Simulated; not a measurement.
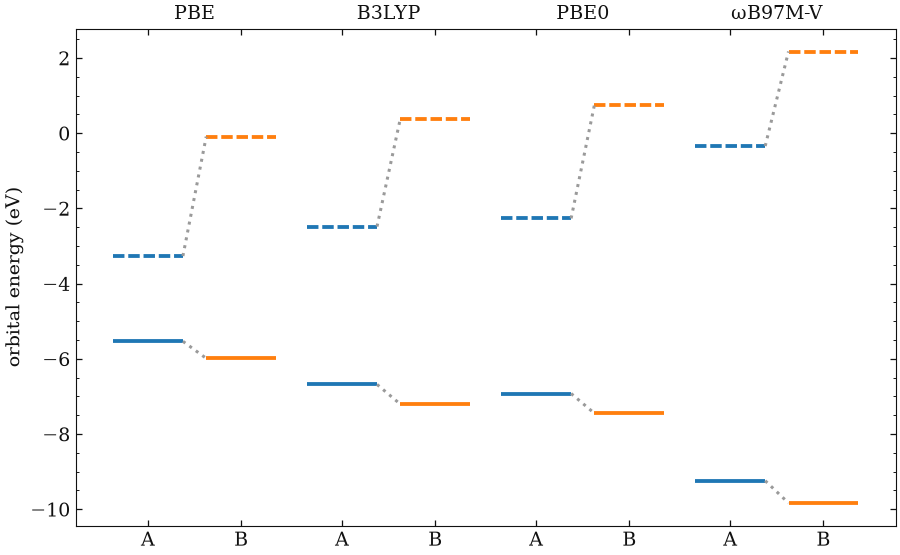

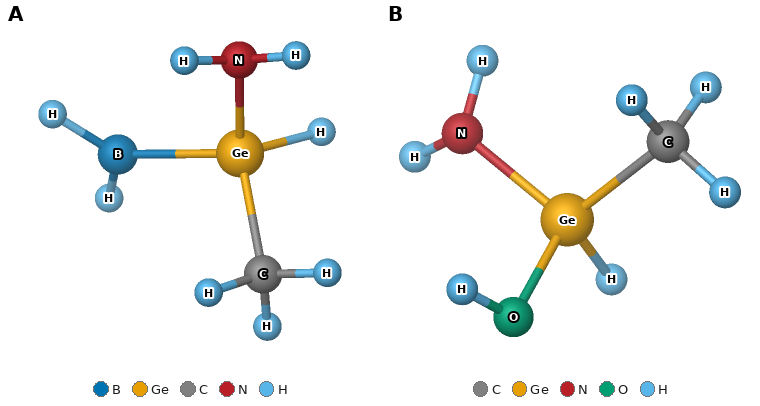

One change: A, CH₈BGeN (SMILES [BH2][Ge@H]([CH3])[NH2]), becomes B, CH₇GeNO (SMILES [CH3][Ge@H]([NH2])[OH]). BH₂ on Ge is replaced by OH. HOMO (solid) and LUMO (dashed) computed in def2-TZVPP at PBE0-D4/def2-TZVP geometries, both minima by their frequencies, gas phase. Empty levels above zero depend strongly on the basis.

**What does the change do to HOMO and LUMO?**

PBE: the HOMO falls by 0.45 eV, the LUMO rises by 3.18 eV, and the separation goes from 2.27 to 5.90 eV. B3LYP: the HOMO falls by 0.52 eV, the LUMO rises by 2.87 eV, and the separation goes from 4.20 to 7.59 eV. PBE0: the HOMO falls by 0.53 eV, the LUMO rises by 3.02 eV, and the separation goes from 4.66 to 8.20 eV. ωB97M-V: the HOMO falls by 0.59 eV, the LUMO rises by 2.51 eV, and the separation goes from 8.90 to 12.01 eV.

**Do the functionals agree on the effect?**

They agree on the direction for both levels; the HOMO shift lies between −0.59 and −0.45 eV and the LUMO shift between 2.51 and 3.18 eV, while the separations themselves differ by up to 6.6 eV between functionals.
